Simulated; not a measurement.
# Ionisation potential and electron affinity of Ge2H (hydrogen-terminated (111) film, 4 layers)

How far do hybrids and GW move each band edge of Ge2H (hydrogen-terminated (111) film, 4 layers) on an absolute scale?

Calculated with an electronic-structure code; density functionals and G0W0, plane waves, PAW, Coulomb interaction cut off across the vacuum.

## (1) The starting structure

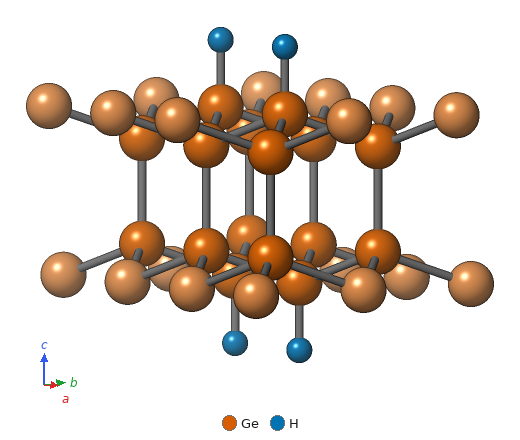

The starting structure, seen from the side, with the c axis up (germanium orange, hydrogen blue). 2×1×1 cells are drawn. Some periodic images of atoms are drawn too.

The cell holds 6 atoms: 4 Ge and 2 H. Its edges and angles: a = 4.001 Å, b = 4.001 Å, c = 37.400 Å, α = 90.0°, β = 90.0°, γ = 120.0°. It derives from Ge. Vacuum lies along c.

The structure was relaxed with PBEsol (ions only). The runs that relaxed it are not among those shown. The Coulomb interaction is cut off across the vacuum.

## (2) PBEsol, 6×6×1 mesh

Levels along a band path, at the cheap level, show where the edges lie and whether the meshes to come will hold them.

This step: DFT, PBEsol, plane waves, PAW; PAW set soft_1.

input.yaml

```yaml
crystal:
  lattice:
    - [4.000810168, 0.0, 0.0]
    - [-2.000405084, 3.4648032412, 0.0]
    - [0.0, 0.0, 37.4]
  atoms:
    - { symbol: Ge, position: [0.3333333333, 0.6666666667, 0.4465588869] }
    - { symbol: Ge, position: [0.0, 0.0, 0.4674390571] }
    - { symbol: Ge, position: [0.0, 0.0, 0.5325609429] }
    - { symbol: Ge, position: [0.6666666667, 0.3333333333, 0.5534411131] }
    - { symbol: H, position: [0.3333333333, 0.6666666667, 0.405070777] }
    - { symbol: H, position: [0.6666666667, 0.3333333333, 0.594929223] }
  periodic: [true, true, false]
kpoints:
  mp_grid: { grid: [6, 6, 1] }
  band_path:
    path:
      - [0, 0, 0]
      - [0.5, 0, 0]
      - [0.3333333333333, 0.3333333333333, 0]
      - [0, 0, 0]
    npoints: 10
hamiltonian:
  xc: pbesol
  pseudopotentials: { kind: paw, paw: { folder: soft_1 }, xc_functional: pbe }
scf:
  occupations: { method: fermi_dirac, width: 0.02 }
  n_extra_bands: 6
output:
  eigenvalues: true
  forces: true
  stress: true
  write_density: true
  write_potential: true
  elf: true
  volumetric_format: npy
```

Started as:

```sh
$ dft run input.yaml --threads 3 --pin off --max-ram 92160MiB --backend cuda --events-out ev --progress --plain --runs-dir out --devices 1 --max-vram 13GiB
```

Numbers of over 12 decimals in the logs are rounded to 6 here.

What it wrote:

```text
scf.n_extra_bands = 6 over 29 filled bands (N_el = 58.0): the run solves 35 bands
GPUs: using 1 of 1 available (devices: 1).
Engine: dft, x86_64-unknown-linux-gnu
Pseudopotentials: kind: paw
Pseudopotential: Ge, paw, valence charge 14, recommended cutoff 420 eV (normal), soft_1/Ge.paw
Pseudopotential: H, paw, valence charge 1, recommended cutoff 420 eV (normal), soft_1/H.paw
Functional definition: PBEsol
  exchange = pbesol_x
  correlation = pbesol_c
device memory: the entry about to start is reckoned to put 6.0 GiB on a device that reports 42.2 GiB free (of which the cap on the GPU budget leaves the run 13.0 GiB)
GPU FFT provider: cuFFT
GPU libraries: cuBLAS 13.8.2, cuFFT 12.4.0, cuSOLVER 12.3.4
Crystal: 6 atoms, lattice volume = 518.440 Å³
Basis set: ecut = 420 eV, 10229 PW (Γ), exchange–correlation on 54×54×500 points (8 copies of the dense FFT grid, shifted against one another)
Bands: 35, of which v1, the nominal top of the filled ones, is band 29 counted from 1 (28 counted from 0)
Symmetry: 12 space group operations
Space group: P-3m1 (ITA 164), of the structure as read, at distance tolerance 8.0e-5 Å
k-points: 7 of 36
Non-local potential: Ge, projectors of the file, l = 0: 2, l = 1: 2, l = 2: 3, l = 3: 1
Non-local potential: H, projectors of the file, l = 0: 2, l = 1: 1
PAW form: soft (Blöchl's): semilocal exchange-correlation on the pseudo side does not see the compensation charge
PAW frozen core: Ge, regenerated for the run's functional, and the local potential with it (the file was generated under x = pbe(κ = 0.804, μ = 0.219515), c = pbe(β = 0.066725))
PAW one-centre angular grid: Ge, 590 points (default); XC on 64 Gauss nodes
PAW one-centre angular grid: H, 110 points (default); XC on 64 Gauss nodes
Initial density: superposition of atomic densities (neutral atoms: chi_scale 0, normalization atom)
Initial wavefunctions: pseudopotential atomic-orbital guess
GPU buffer pool allocated for 182250 grid points (all kernels)
GPU transforms: local potential and band sums: pruned to the plane-wave sphere, on 27×27×250
Functional: x = pbesol(κ = 0.804, μ = 0.123457), c = pbesol(β = 0.046)
SCF iter   1: F=—  HF=-17045.284846 eV  |F-HF|=—  |Δ(HF+E_count)|=         —  Δρ=2.21e-2  dr2=2.15e0  ethr=3.10e-3  ⟨swp⟩=11.9  Hψ=1322  notcnv=0
preconditioner: auto → Resta (q_TF=auto, 1.894 Å⁻¹)  ε∞=1.3  [insulator: Δε(μ)=0.803 eV  Ē_g=21.935 eV  σ=0.020 eV  W_gap=1.00  n_scr=64 (ndim 8)  ℏωp=12.4 eV  f_vac=0.754  D(μ)=0.00/eV (n_scr^D=0)  ε∞_Penn≈1.3  vacuum switching on, ρ_ref=3.5e-2 e/Å³]
SCF iter   2: F=—  HF=-17044.795117 eV  |F-HF|=—  |Δ(HF+E_count)|=   4.90e-1  Δρ=9.69e-3  dr2=4.01e-1  ethr=3.10e-3  ⟨swp⟩=3.1  Hψ=384  notcnv=0  defer=11
SCF iter   3: F=—  HF=-17044.711727 eV  |F-HF|=—  |Δ(HF+E_count)|=   8.34e-2  Δρ=1.44e-3  dr2=3.57e-2  ethr=6.91e-4  ⟨swp⟩=4.4  Hψ=402  notcnv=0  defer=11
SCF iter   4: F=—  HF=-17044.704873 eV  |F-HF|=—  |Δ(HF+E_count)|=   6.85e-3  Δρ=7.73e-4  dr2=4.83e-3  ethr=6.16e-5  ⟨swp⟩=4.1  Hψ=405  notcnv=0  defer=11
SCF iter   5: F=—  HF=-17044.704324 eV  |F-HF|=—  |Δ(HF+E_count)|=   5.49e-4  Δρ=2.35e-4  dr2=1.59e-4  ethr=8.33e-6  ⟨swp⟩=3.0  Hψ=372  notcnv=0  defer=11
SCF iter   6: F=—  HF=-17044.704349 eV  |F-HF|=—  |Δ(HF+E_count)|=   2.54e-5  Δρ=4.35e-5  dr2=7.13e-6  ethr=2.74e-7  ⟨swp⟩=2.4  Hψ=434  notcnv=0  defer=11
SCF iter   7: F=—  HF=-17044.704429 eV  |F-HF|=—  |Δ(HF+E_count)|=   7.99e-5  Δρ=9.65e-6  dr2=3.58e-7  ethr=1.23e-8  ⟨swp⟩=3.1  Hψ=490  notcnv=0  defer=11
SCF iter   8: F=-17044.704429 eV  HF=-17044.704429 eV  |F-HF|=1.26e-9  |Δ(HF+E_count)|=   1.32e-7  Δρ=2.99e-6  dr2=4.26e-8  ethr=1.72e-10  ⟨swp⟩=24.7  Hψ=2751  notcnv=0
SCF 1 converged in 8 iterations: F = -17044.704429 eV  dr2 = 4.26e-8
[...]
device memory: the entry about to start is reckoned to put 4.1 GiB on a device that reports 50.2 GiB free (of which the cap on the GPU budget leaves the run 13.0 GiB)
NSCF: frozen V_eff on 31 k-points
WARN: The output density's exchange-correlation potential varies sharply where the density is thin. Do not read a vacuum level from v_tot or v_xc, or from such a field of the output density. On a cell that repeats whose density bears no net charge and no dipole along the vacuum's axis use v_es (v_loc + v_h of the components); under efield.dipole_correction with no amplitude use v_es + v_field, which holds any externa [...]
SCF converged after 8 iterations
Free energy (F): -17044.704429 eV
Harris-Foulkes:  -17044.704429 eV  (|F-HF|=1.26e-9)
Internal energy: -17044.704429 eV  (E = F + TS)
E sigma→0 (E₀):  -17044.704429 eV
Fermi energy:    -4.179676 eV
--- Per-component energies (eV) ---
  E_band       = -1329.047443
  E_kinetic    = 396.965151
  E_local      = -168907.800054  (includes V_loc(G=0)·N_el)
  E_nonlocal   = 881.568723
  E_hartree    = 83877.828160
  E_xc         = -300.381605
  E_vxc        = -281.517103  (∫ρ·V_xc dr)
  E_paw        = -7893.925964  (= ΣΔE_a)
  E_vpaw       = -1173.928029  (= ΣTr[D̂ρ^β])
  E_aug_tail   = -0.001730  (compensation charges beyond the density's cutoff)
  E_ewald      = 74897.371140
  E_core_change = 3.671751  (= ΣΔE_core)
  E_smearing   = -0.000000  (= −TS)
  E_closure    = 0.000000  (closes the sum)
  Σ components = -17044.704429   (vs F -17044.704429, Δ=0.00e0)
--- Forces (eV/Å), atoms counted from 1 ---
  atom   1  Ge     0.00000000    -0.00000000     0.00082660
  atom   2  Ge    -0.00000000     0.00000000     0.00823619
  atom   3  Ge    -0.00000000    -0.00000000    -0.00823619
  atom   4  Ge     0.00000000     0.00000000    -0.00082660
  atom   5  H      0.00000000     0.00000000    -0.00303679
  atom   6  H      0.00000000    -0.00000000     0.00303679
  max |Σ_I F_I| component: 1.82e-17 eV/Å
--- 2D stress c σ (N/m, compression-positive) ---
        0.192255       0.000000       0.000000
        0.000000       0.192255       0.000000
        0.000000       0.000000       0.000000
  P = ½ c Tr σ = 0.1923 N/m
--- Band table (eV; the first three rows and the last of 7) ---
  k-point 0: bands = [... 25 lower, -5.2810, -5.2810, -4.5421, -4.5421, -3.8312, -3.4837, -1.3400 (-1.3400°), -1.0520, ... 2 higher]
  k-point 1: bands = [... 25 lower, -6.6205, -6.1343, -5.8572, -5.0221, -2.4685, -2.4607, -1.2975 (-1.2975°), -0.7205 (-0.7205°), ... 2 higher]
  k-point 2: bands = [... 25 lower, -7.8785, -6.6173, -6.4704, -5.7405, -3.0474, -2.8085, -1.5373, -0.4945 (-0.4944°), ... 2 higher]
  k-point 6: bands = [... 25 lower, -8.6477, -7.6997, -7.6997, -6.7998, -1.4792, -1.4054, -1.4054, 1.0308, ... 2 higher]
  ° read free of the cell's end (the report's vacuum.weakly_bound_levels)
```

The job ended after 18 s (1 × NVIDIA H100 80GB HBM3 (shared by 6 runs) with 3 threads of AMD EPYC 7R13 (Zen 3), shared host; peak memory 1.1 GiB; 17 s of CPU time).

The column dr2 measures how far the density is from self-consistency, as an energy; F and HF (Harris–Foulkes) agree once it is small.

Numbers from this step:

```
filled bands                    : 29
gap                             : 0.7109 eV
valence top at                  : Γ
conduction bottom at            : Γ
least direct gap                : 0.7109 eV
cell height                     : 37.40 Å
thickness between outer atoms   : 7.101 Å
ionisation potential (top face) : 4.542 eV
electron affinity (top face)    : 3.831 eV
```

The gap is direct, at Γ.

Planar mean of the electrostatic potential energy against height above the sheet's middle:

```
height above the sheet's middle (Å)  planar mean of the electrostatic potential energy (eV)
                                 -8                                                       0
                                 -6                                                -0.00213
                                 -4                                                  -0.754
                                 -2                                                   -10.5
                                  0                                                   -2.28
                                  2                                                   -10.5
                                  4                                                  -0.754
                                  6                                                -0.00213
                                  8                                                       0
```

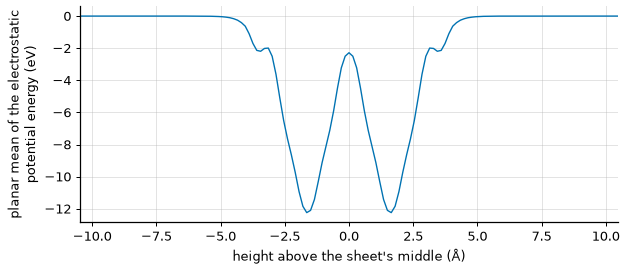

Planar mean of the electrostatic potential energy against height above the sheet's middle.

## (3) HSE06, 6×6×1 mesh

The screened hybrid is the usual rung above semilocal functionals: a quarter of exact exchange, cut off beyond a few ångström.

This step: DFT, HSE06, plane waves, PAW; PAW set soft_1.

input.yaml

```yaml
crystal:
  lattice:
    - [4.000810168, 0.0, 0.0]
    - [-2.000405084, 3.4648032412, 0.0]
    - [0.0, 0.0, 37.4]
  atoms:
    - { symbol: Ge, position: [0.3333333333, 0.6666666667, 0.4465588869] }
    - { symbol: Ge, position: [0.0, 0.0, 0.4674390571] }
    - { symbol: Ge, position: [0.0, 0.0, 0.5325609429] }
    - { symbol: Ge, position: [0.6666666667, 0.3333333333, 0.5534411131] }
    - { symbol: H, position: [0.3333333333, 0.6666666667, 0.405070777] }
    - { symbol: H, position: [0.6666666667, 0.3333333333, 0.594929223] }
  periodic: [true, true, false]
kpoints:
  mp_grid: { grid: [6, 6, 1] }
  band_path:
    path: [[0.0, 0.0, 0.0], [0.5, 0.0, 0.0], [0.3333333333, 0.3333333333, 0.0]]
    npoints: 1
hamiltonian:
  xc: hse06
  pseudopotentials: { kind: paw, paw: { folder: soft_1 } }
scf:
  occupations: { method: fixed }
  n_extra_bands: 6
output:
  eigenvalues: true
```

What it wrote:

```text
[...]
GPUs: using 1 of 1 available (devices: 1).
[...]
davidson cushion auto → on  (no smearing: the cushion is to keep the highest requested band from converging to the state above it; pin scf.eigensolver.cushion to override)
[...]
GPU FFT provider: cuFFT
GPU libraries: cuBLAS 13.8.2, cuFFT 12.4.0, cuSOLVER 12.3.4
Crystal: 6 atoms, lattice volume = 518.440 Å³
Basis set: ecut = 420 eV, 10229 PW (Γ)
Bands: 35, of which v1, the nominal top of the filled ones, is band 29 counted from 1 (28 counted from 0)
[... 1 set-up line left out ...]
[...]
k-points: 7 of 36
[...]
GPU buffer pool allocated for 182250 grid points (all kernels)
[...]
iter 1 solved again at ethr=3.73e-3 eV; its pass at ethr=1.00e-1 eV (dr2=2.16e0 eV) is discarded
[...]
NSCF: frozen V_eff on 3 k-points
hybrid SCF converged: 2 outer / 10 inner (+6 warm-up), last move |dexx| = 1.64e-6 eV, tail = 6.70e-8 eV
Stability not checked: this state was not tested for a lower state beside it, because the functional holds exact exchange (a hybrid, or Hartree-Fock), whose exchange loop this test does not read (fock_operator; see scf.lower_state_search)
Free energy (F): -17214.813705 eV
Frozen-core exchange: fock
[...]
Internal energy: -17214.813705 eV  (E = F + TS)
E sigma→0 (E₀):  -17214.813705 eV
Fermi energy:    -4.910842 eV
[...]
--- Band table (eV; the first three rows and the last of 7) ---
  k-point 0: bands = [... 25 lower, -5.7152, -5.7152, -4.9108, -4.9108, -3.4733, -3.0273, -1.0416, -0.6441, ... 2 higher]
  k-point 1: bands = [... 25 lower, -7.0890, -6.7088, -6.3328, -5.4223, -2.1322, -2.0445, -0.8858, -0.4057, ... 2 higher]
  k-point 2: bands = [... 25 lower, -8.6357, -7.1680, -7.0560, -6.2066, -2.7568, -2.4257, -1.1239, -0.1149, ... 2 higher]
  k-point 6: bands = [... 25 lower, -9.4201, -8.4352, -8.4352, -7.3541, -1.0265, -1.0265, -1.0096, 1.4797, ... 2 higher]
  the weakly bound empty levels are not read free of the cell's end (exact_exchange)
```

It took 54 s on 1 × NVIDIA H100 80GB HBM3 (shared by 6 runs) with 3 threads; peak memory 1.7 GiB.

This step gave:

```
gap                             : 1.438 eV
valence top at                  : Γ
conduction bottom at            : Γ
least direct gap                : 1.438 eV
cell height                     : 37.40 Å
thickness between outer atoms   : 7.101 Å
ionisation potential (top face) : 4.911 eV
electron affinity (top face)    : 3.473 eV
exact-exchange fraction         : 0.25
```

The gap stands +0.73 eV against PBEsol.

## (4) G0W0@PBEsol, 338 bands, 6×6×1 mesh

Now the one-shot GW correction: screening in the RPA, then the self-energy of the levels asked for. This step takes PAW set soft_1 files.

This step: G0W0 on PBEsol, plane waves, PAW; PAW set soft_1.

Edit input.yaml of step 3 so:

```diff
@@ -15,12 +15,12 @@
   mp_grid: { grid: [6, 6, 1] }
-  band_path:
-    path: [[0.0, 0.0, 0.0], [0.5, 0.0, 0.0], [0.3333333333, 0.3333333333, 0.0]]
-    npoints: 1
 hamiltonian:
-  xc: hse06
-  pseudopotentials: { kind: paw, paw: { folder: soft_1 } }
+  xc: pbesol
+  pseudopotentials: { kind: paw, paw: { folder: soft_1 }, xc_functional: pbe }
 scf:
   occupations: { method: fixed }
-  n_extra_bands: 6
-output:
-  eigenvalues: true
+gw:
+  n_empty_bands: 309
+  ecut_chi: 41
+  qp_bands: [v2, c2]
+  qp_kpoints: band_edges
+  screening: { model: contour_deformation }
```

What it wrote:

```text
GPUs: using 1 of 1 available (devices: 1).
[...]
GPU FFT provider: cuFFT
GPU libraries: cuBLAS 13.8.2, cuFFT 12.4.0, cuSOLVER 12.3.4
Crystal: 6 atoms, lattice volume = 518.440 Å³
Basis set: ecut = 420 eV, 10229 PW (Γ)
Bands: 35, of which v1, the nominal top of the filled ones, is band 29 counted from 1 (28 counted from 0)
[... 1 set-up line left out ...]
[...]
k-points: 7 of 36
[...]
1    31     -2.4607    -9.2839    -3.4167   -13.4135  0.7193    -1.6968    -1.7478  root
[...]
3    28     -6.7357   -15.1359     2.0692   -12.7983  0.6996    -7.0087    -7.0041  root
     3    29     -6.0255   -15.1410     1.6518   -13.3769  0.7057    -6.1385    -6.1378  root
     3    30     -3.1638    -7.6665    -3.3557   -11.4611  0.7234    -2.7115    -2.7249  root
     3    31     -2.9949    -8.8446    -3.3029   -12.7727  0.7224    -2.3355    -2.3697  root
[key lines of the parts left out:]
SCF converged after 8 iterations
Free energy (F): -17044.704455 eV
Fermi energy:    -4.542104 eV
```

Elapsed: 25 s, on 1 × NVIDIA H100 80GB HBM3 (shared by 6 runs) with 3 threads; peak memory 1.7 GiB; 25 s of CPU time.

This step gave:

```
bands summed                                 : 338
plane waves in the screening matrix          : 303
G0W0 gap on the mesh                         : 1.404 eV
k of the valence top                         : 0, 0, 0
k of the conduction bottom                   : 0, 0, 0
starting gap on the mesh                     : 0.7109 eV
least direct G0W0 gap on the computed points : 1.404 eV
```

The gap on the mesh goes from 0.71 eV to 1.40 eV, a correction of +0.69 eV. Between the two edge states, bare exchange in place of the xc potential would open the gap by 4.85 eV, and correlation takes back 4.15 eV.

## (5) G0W0@PBEsol, 793 bands, 6×6×1 mesh

Bands and screening cutoff are moved together, since each hides the error of the other.

Edit input.yaml of step 4 so:

```diff
@@ -20,5 +20,6 @@
   occupations: { method: fixed }
+  convergence: { dr2_threshold: 1.0e-10 }
 gw:
-  n_empty_bands: 309
-  ecut_chi: 41
+  n_empty_bands: 764
+  ecut_chi: 75.0
   qp_bands: [v2, c2]
```

What it wrote:

```text
GPUs: using 1 of 1 available (devices: 1).
[...]
GPU FFT provider: cuFFT
GPU libraries: cuBLAS 13.8.2, cuFFT 12.4.0, cuSOLVER 12.3.4
Crystal: 6 atoms, lattice volume = 518.440 Å³
Basis set: ecut = 420 eV, 10229 PW (Γ)
Bands: 35, of which v1, the nominal top of the filled ones, is band 29 counted from 1 (28 counted from 0)
[... 1 set-up line left out ...]
[...]
k-points: 7 of 36
[...]
2    28     -6.4705   -15.2572     1.7619   -12.9680  0.6983    -7.0192    -6.9978  root
[...]
3    28     -6.7357   -15.1359     1.8168   -12.7983  0.6959    -7.2775    -7.2565  root
     3    29     -6.0255   -15.1410     1.3611   -13.3769  0.7029    -6.4398    -6.4285  root
     3    30     -3.1638    -7.6666    -3.5146   -11.4611  0.7225    -2.8792    -2.8838  root
     3    31     -2.9949    -8.8446    -3.5078   -12.7727  0.7205    -2.5622    -2.5747  root
[key lines of the parts left out:]
SCF converged after 10 iterations
Free energy (F): -17044.704455 eV
Fermi energy:    -4.542166 eV
```

Wall time 61 s (1 × NVIDIA H100 80GB HBM3 (shared by 6 runs) with 3 threads); peak memory 3 GiB.

Numbers from this step:

* bands summed: 793
* plane waves in the screening matrix: 755
* G0W0 gap on the mesh: 1.515 eV
* k of the valence top: 0, 0, 0
* k of the conduction bottom: 0, 0, 0
* starting gap on the mesh: 0.7109 eV
* least direct G0W0 gap on the computed points: 1.515 eV

Against the run with 6×6×1 mesh, 309 empty bands, screening to 41 eV, PAW set soft_1 files, the gap moves by +0.11 eV.

## (6) Edges on one scale

Energies in eV below the vacuum level of the top face. Times are wall times on 1 × NVIDIA H100 80GB HBM3 (shared by 6 runs) with 3 threads of AMD EPYC 7R13 (Zen 3), shared host, good to a factor of about two.

| level | mesh | ionisation potential | electron affinity | difference | time |
| --- | --- | --- | --- | --- | --- |
| PBEsol | 6×6×1 | 4.54 | 3.83 | 0.71 | 18 s |
| HSE06 | 6×6×1 | 4.91 | 3.47 | 1.44 | 54 s |
| G0W0@PBEsol, 338 bands | 6×6×1 | 4.54 | 3.14 | 1.40 | 25 s |
| G0W0@PBEsol, 793 bands | 6×6×1 | 4.87 | 3.36 | 1.52 | 61 s |

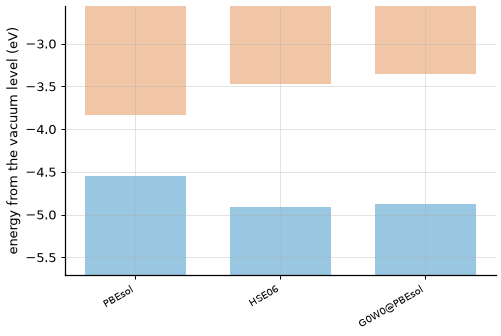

Valence (lower) and conduction (upper) bands against the vacuum level.

## (7) Summary of results

```json
{
  "PBEsol": "IP 4.54 eV, EA 3.83 eV",
  "HSE06": "IP 4.91 eV, EA 3.47 eV",
  "G0W0@PBEsol, 793 bands (short of the band limit)": "IP 4.87 eV, EA 3.36 eV",
  "estimated G0W0 limit": "IP 5.12 eV, EA 3.52 eV",
  "known limits": "not at the basis limit; coarse mesh for a sheet; no spin-orbit coupling"
}
```

What this shows: From 338 to 793 bands the ionisation potential grows by +0.33 eV while the gap changes by +0.11 eV. A line in one over the bands estimates limits of 5.12 eV and 3.52 eV. Against PBEsol, G0W0 at that limit moves the valence edge by −0.58 eV and the conduction edge by +0.31 eV. Absolute G0W0 levels, the valence edge above all, usually converge more slowly with bands than the gap, and all values hold for this one mesh. In a film the band edges may be surface states, so its gap need not approach the bulk's. At these cutoffs the gaps of films stand short of the band limit, often by tenths of an eV, while the trend with thickness is less touched. The mesh in the plane is coarse for a sheet; gap and any exciton binding can still move on denser ones. The many-body steps are scalar-relativistic: spin-orbit coupling is not in them.

[Paths, hosts, dates, memory and timing lines, banners, echoed tables and standing remarks are left out of the program output.]

[Logs are printed without paths, hosts, clocks, repeated set-up lines and the standing remarks that a program may print on its own settings, such as how far it seeks lower states.]

[Runs of the session that timed out or met a known fault of the program may be left out.]

[Cells called generated may have been cut or substituted from an entry of the Crystallography Open Database or the Materials Project.]

[Hosts, paths, dates, database ids (printed as entryN), source tags and the programs' standing remarks are cut or masked in the printed files.]
